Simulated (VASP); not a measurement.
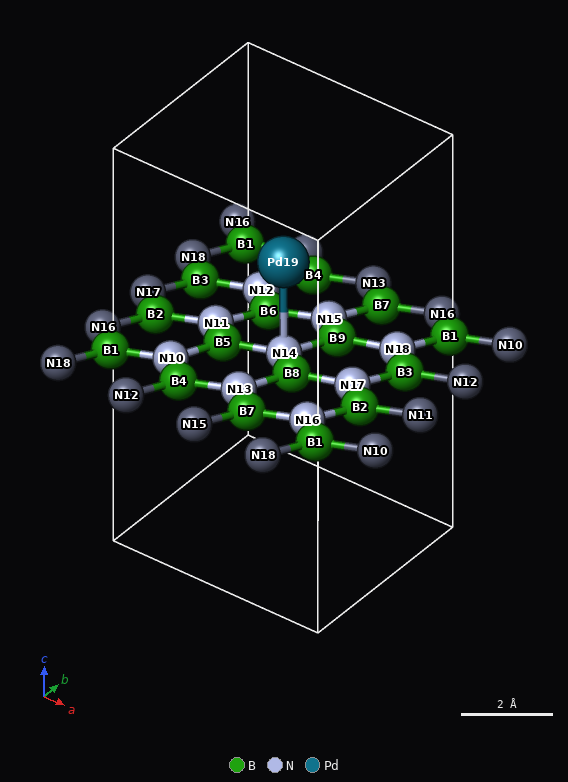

*The structure (ball-and-stick view of the cell of the calculation, with the vacuum cut short, seen slightly off an axis; neighbours outside the cell are drawn fainter; atoms are numbered from 1 in the order of the input).*

Near neighbours in the crystal (not all of them lie inside the picture): B has 3 N at 1.45 to 1.47 Å; N has 3 B at 1.45 Å; N has 3 B at 1.47 Å and 1 Pd at 2.13 Å; Pd has 1 N at 2.13 Å.

# Run report: PdB9N9, single-point calculation (part 1 of 2)

The run: single-point calculation of PdB9N9 (slab, 19 atoms in the cell). Method and program: Kohn-Sham DFT of a periodic cell, PBE, VASP PAW PBE potentials, recommended, no spin polarisation (VASP 6.6.1).

It belongs to a series of runs on one base structure; here: end point A relaxed.

### OSZICAR
```
N       E                     dE             d eps       ncg     rms          rms(c)
DAV:   1     0.699417529008E+03    0.69942E+03   -0.33603E+04   448   0.118E+03
DAV:   2    -0.657873270887E+02   -0.76520E+03   -0.71596E+03   624   0.287E+02
DAV:   3    -0.174722880717E+03   -0.10894E+03   -0.10793E+03   544   0.118E+02
DAV:   4    -0.178442856099E+03   -0.37200E+01   -0.37051E+01   544   0.259E+01
DAV:   5    -0.178555813421E+03   -0.11296E+00   -0.11292E+00   560   0.392E+00    0.241E+01
RMM:   6    -0.163201280336E+03    0.15355E+02   -0.34917E+01   509   0.215E+01    0.117E+01
RMM:   7    -0.161749004558E+03    0.14523E+01   -0.11755E+01   525   0.137E+01    0.708E+00
RMM:   8    -0.161185410056E+03    0.56359E+00   -0.94220E-01   543   0.418E+00    0.421E+00
RMM:   9    -0.160885652471E+03    0.29976E+00   -0.15413E+00   548   0.450E+00    0.132E+00
RMM:  10    -0.160821278939E+03    0.64374E-01   -0.20984E-01   561   0.207E+00    0.577E-01
RMM:  11    -0.160804357246E+03    0.16922E-01   -0.17100E-01   557   0.140E+00    0.698E-01
RMM:  12    -0.160782068550E+03    0.22289E-01   -0.49122E-02   556   0.989E-01    0.209E-01
RMM:  13    -0.160783987668E+03   -0.19191E-02   -0.46563E-02   557   0.722E-01    0.346E-01
RMM:  14    -0.160788215178E+03   -0.42275E-02   -0.10793E-02   554   0.439E-01    0.784E-02
RMM:  15    -0.160795437116E+03   -0.72219E-02   -0.42551E-03   556   0.229E-01    0.584E-02
RMM:  16    -0.160798748798E+03   -0.33117E-02   -0.11472E-03   564   0.121E-01    0.194E-02
RMM:  17    -0.160799306989E+03   -0.55819E-03   -0.30362E-04   571   0.423E-02    0.955E-03
RMM:  18    -0.160799508140E+03   -0.20115E-03   -0.12449E-04   575   0.279E-02    0.150E-02
RMM:  19    -0.160799522128E+03   -0.13988E-04   -0.58229E-05   571   0.268E-02    0.367E-03
RMM:  20    -0.160799540268E+03   -0.18140E-04   -0.96733E-06   498   0.117E-02    0.276E-03
RMM:  21    -0.160799546905E+03   -0.66368E-05   -0.32202E-06   442   0.439E-03    0.206E-03
RMM:  22    -0.160799553357E+03   -0.64519E-05   -0.25391E-06   418   0.472E-03    0.124E-03
RMM:  23    -0.160799553858E+03   -0.50094E-06   -0.54167E-07   394   0.248E-03
   1 F= -.16079955E+03 E0= -.16079955E+03  d E =-.123522E-11
```

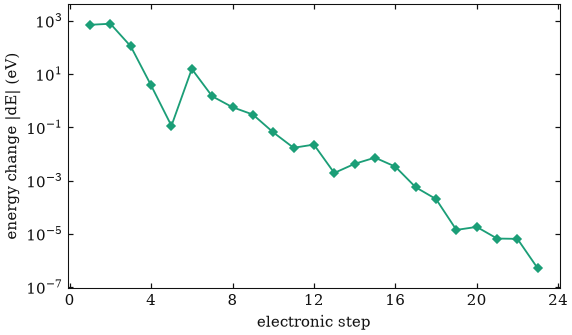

*Convergence of the self-consistent field: energy change |dE| against the electronic step.*

It takes 23 electronic steps. The density is held fixed in the first few steps, and dE rises again when its update begins.

### Parts of OUTCAR
```
EDIFF = 1E-6
   ENCUT = 520
   GGA = PE
   ISIF = 2
   ISMEAR = -1
   LASPH = True
   LREAL = Auto
   NELM = 100
   PREC = Accurate

 ion  position               nearest neighbor table
   1  0.991  0.992  0.090-  10 1.45  18 1.45  16 1.45
   2  0.991  0.326  0.090-  11 1.45  17 1.45  16 1.45
   3  0.991  0.659  0.089-  12 1.45  17 1.45  18 1.45
   4  0.324  0.992  0.089-  12 1.45  10 1.45  13 1.45
   5  0.322  0.324  0.097-  11 1.45  10 1.45  14 1.47  19 2.54
   6  0.324  0.659  0.089-  12 1.45  11 1.45  15 1.45
   7  0.657  0.992  0.090-  13 1.45  15 1.45  16 1.45
   8  0.659  0.324  0.097-  17 1.45  13 1.45  14 1.47  19 2.55
   9  0.659  0.662  0.097-  18 1.45  15 1.45  14 1.47  19 2.55
  10  0.212  0.102  0.091-   1 1.45   4 1.45   5 1.45
  11  0.212  0.437  0.091-   2 1.45   6 1.45   5 1.45
  12  0.213  0.770  0.087-   6 1.45   4 1.45   3 1.45
  13  0.546  0.102  0.090-   7 1.45   4 1.45   8 1.45
  14  0.546  0.437  0.093-   9 1.47   8 1.47   5 1.47  19 2.13
  15  0.546  0.771  0.090-   7 1.45   6 1.45   9 1.45
  16  0.880  0.103  0.091-   7 1.45   1 1.45   2 1.45
  17  0.881  0.437  0.091-   2 1.45   3 1.45   8 1.45
  18  0.881  0.771  0.090-   1 1.45   3 1.45   9 1.45
  19  0.545  0.435  0.286-  14 2.13   5 2.54   8 2.55   9 2.55

  LATTYP: Found a hexagonal cell.
 ALAT       =     7.5300000000
 C/A-ratio  =     1.4608233732

  Lattice vectors:

 A1 = (   7.5300000000,   0.0000000000,   0.0000000000)
 A2 = (  -3.7650000000,   6.5211710000,   0.0000000000)
 A3 = (   0.0000000000,   0.0000000000,  11.0000000000)

Analysis of symmetry for initial positions (statically):
=====================================================================
 Subroutine PRICEL returns:
 Original cell was already a primitive cell.

 Routine SETGRP: Setting up the symmetry group for a
 hexagonal supercell.

 Subroutine GETGRP returns: Found  1 space group operations
 (whereof  1 operations were pure point group operations)
 out of a pool of 24 trial point group operations.

The static configuration has the point symmetry C_1 .

Analysis of symmetry for dynamics (positions and initial velocities):
=====================================================================
 Subroutine PRICEL returns:
 Original cell was already a primitive cell.

 Routine SETGRP: Setting up the symmetry group for a
 hexagonal supercell.

 Subroutine GETGRP returns: Found  1 space group operations
 (whereof  1 operations were pure point group operations)
 out of a pool of 24 trial point group operations.

The dynamic configuration has the point symmetry C_1 .

 Subroutine INISYM returns: Found  1 space group operations
 (whereof  1 operations are pure point group operations),
 and found     1 'primitive' translations

----------------------------------------------------------------------------------------

                                     Primitive cell

  volume of cell :     540.1486

  direct lattice vectors                    reciprocal lattice vectors
     7.530000000  0.000000000  0.000000000     0.132802125  0.076673346  0.000000000
    -3.765000000  6.521171000  0.000000000     0.000000000  0.153346692  0.000000000
     0.000000000  0.000000000 11.000000000     0.000000000  0.000000000  0.090909091

  length of vectors
     7.530000000  7.529999748 11.000000000     0.153346687  0.153346692  0.090909091

  position of ions in fractional coordinates (direct lattice)
     0.990859580  0.992331610  0.090392516
     0.990857140  0.325745764  0.090445636
     0.991184390  0.659197797  0.089098752
     0.323967119  0.991985088  0.089045087
     0.321697661  0.324458772  0.096845671
     0.323968099  0.659201283  0.089063626
     0.657444837  0.992333121  0.090303970
     0.658730200  0.324442921  0.096657202
     0.658742478  0.661525454  0.096559471
     0.212454920  0.102480795  0.090506545
     0.212454883  0.437194104  0.090555283
     0.213041308  0.770128174  0.087061772
     0.545995869  0.102492157  0.090374779
     0.546422041  0.436836148  0.092697206
     0.546000869  0.770717194  0.090350323
     0.879715047  0.103464341  0.091175431
     0.880678040  0.437180271  0.090523141
     0.880672940  0.770712344  0.090445769
     0.544533978  0.435389362  0.286079821

  ion indices of the primitive-cell ions
   primitive index   ion index
                 1           1
                 2           2
                 3           3
                 4           4
                 5           5
                 6           6
                 7           7
                 8           8
                 9           9
                10          10
                11          11
                12          12
                13          13
                14          14
                15          15
                16          16
                17          17
                18          18
                19          19

----------------------------------------------------------------------------------------

 KPOINTS: k-points

Automatic generation of k-mesh.
 Grid dimensions read from file:
 generate k-points for:    2    2    1

 Generating k-lattice:

  Cartesian coordinates                     Fractional coordinates (reciprocal lattice)
     0.066401062  0.038336673  0.000000000     0.500000000  0.000000000  0.000000000
     0.000000000  0.076673346  0.000000000     0.000000000  0.500000000  0.000000000
     0.000000000  0.000000000  0.090909091     0.000000000  0.000000000  1.000000000

  Length of vectors
     0.076673343  0.076673346  0.090909091

  Shift w.r.t. Gamma in fractional coordinates (k-lattice)
     0.000000000  0.000000000  0.000000000

 Subroutine IBZKPT returns following result:
 ===========================================

 Found      4 irreducible k-points:

 Following reciprocal coordinates:
            Coordinates               Weight
  0.000000  0.000000  0.000000      1.000000
  0.500000 -0.000000  0.000000      1.000000
  0.000000  0.500000  0.000000      1.000000
  0.500000  0.500000  0.000000      1.000000
   k-points           NKPTS =      4   k-points in BZ     NKDIM =      4   number of bands    NBANDS=     56
   number of dos      NEDOS =    301   number of ions     NIONS =     19
   total plane-waves  NPLWV = 263424
   dimension x,y,z NGX =    56 NGY =   56 NGZ =   84
   dimension x,y,z NGXF=   112 NGYF=  112 NGZF=  168
   ions per type =               9   9   1
   NGX,Y,Z   is equivalent  to a cutoff of  12.36, 12.36, 12.70 a.u.
   NGXF,Y,Z  is equivalent  to a cutoff of  24.73, 24.73, 25.39 a.u.
 SYSTEM =  unknown system
   PREC   = accura    normal or accurate (medium, high low for compatibility)
   ISTART =      0    job   : 0-new  1-cont  2-samecut
   ICHARG =      2    charge: 1-file 2-atom 10-const
   ISPIN  =      1    spin polarized calculation?
   LNONCOLLINEAR =      F non collinear calculations
   LSORBIT =      F    spin-orbit coupling
   LASPH  =      T    aspherical Exc in radial PAW
   ENCUT  =  520.0 eV  38.22 Ry    6.18 a.u.  14.00 14.00 20.45*2*pi/ulx,y,z
   NELM   =    100;   NELMIN=  2; NELMDL= -5     # of ELM steps
   EDIFF  = 0.1E-05   stopping-criterion for ELM
   LREAL  =      T    real-space projection
   EDIFFG = 0.1E-04   stopping-criterion for IOM
   NSW    =      0    number of steps for IOM
   IBRION =     -1    ionic relax: 0-MD 1-quasi-New 2-CG
   NFREE  =      0    steps in history (QN), initial steepest desc. (CG)
   ISIF   =      2    stress and relaxation
   ISYM   =      2    0-nonsym 1-usesym 2-fastsym
   POTIM  = 0.5000    time-step for ionic-motion
   TEBEG  =    0.0;   TEEND  =   0.0 temperature during run
   PSTRESS=    0.0 pullay stress
   NELECT =      82.0000    total number of electrons
   NUPDOWN=      -1.0000    fix difference up-down
   EMIN   =  10.00;   EMAX   =-10.00  energy-range for DOS
   EFERMI =   0.00;   METHOD = LEGACY
   ISMEAR =    -1;   SIGMA  =   0.02  broadening in eV -4-tet -1-fermi 0-gaus
   EFERMI_NEDOS =   21; number of points for ismear=-14 and -15
   IALGO  =     68    algorithm
   IMIX   =      4    mixing-type and parameters
     AMIX     =   0.40;   BMIX     =  1.00
     AMIX_MAG =   1.60;   BMIX_MAG =  1.00
  volume/ion in A,a.u.               =      28.43       191.85
  Fermi-wavevector in a.u.,A,eV,Ry     =   0.873323  1.650342 10.377075  0.762694
  Thomas-Fermi vector in A             =   1.992698
   LORBIT       =      0    0 simple, 1 ext, 2 COOP (PROOUT), +10 PAW based schemes
   GGA     = PE    functional components
   LHFCALC =     F    Hartree Fock is set to
   AEXX    =    0.0000 exact exchange contribution
   IVDW    =     0    specifies the selected vdW correction
   LEPSILON=     F    determine dielectric tensor
   LRPA    =     F    only Hartree local field effects (RPA)
 non-spin polarized calculation
 RMM-DIIS sequential band-by-band and
  energy-cutoff  :      520.00
  volume of cell :      540.15
 maximum number of plane-waves:     14526
   NGX = 29   NGY = 29   NGZ = 41

 number of electron      82.0000002 magnetization

 Free energy of the ion-electron system (eV)
  ---------------------------------------------------
  ext. energy  EPLUGINS =         0.00000000
  ---------------------------------------------------
  free energy    TOTEN  =      -160.79955386 eV

  energy without entropy =     -160.79955386  energy(sigma->0) =     -160.79955386

 E-fermi :  -1.1998     XC(G=0):  -4.3535     alpha+bet : -3.7529

 val. band max:       -1.7231421106   @ k =   0.0000   0.0000   0.0000
 cond. band min:      -0.1246650697   @ k =   0.0000   0.0000   0.0000
 fundamental gap:      1.5984770409
 Fermi energy:        -1.1998469757
```

The PBE single point behind this (19 atoms in its input) needed 2.7 min of wall time on one MPI rank of Intel Xeon 6975P-C (Granite Rapids). Launch command: `mpirun -np 1 vasp_std > vasp.out`. The host was shared, so the time is rough.
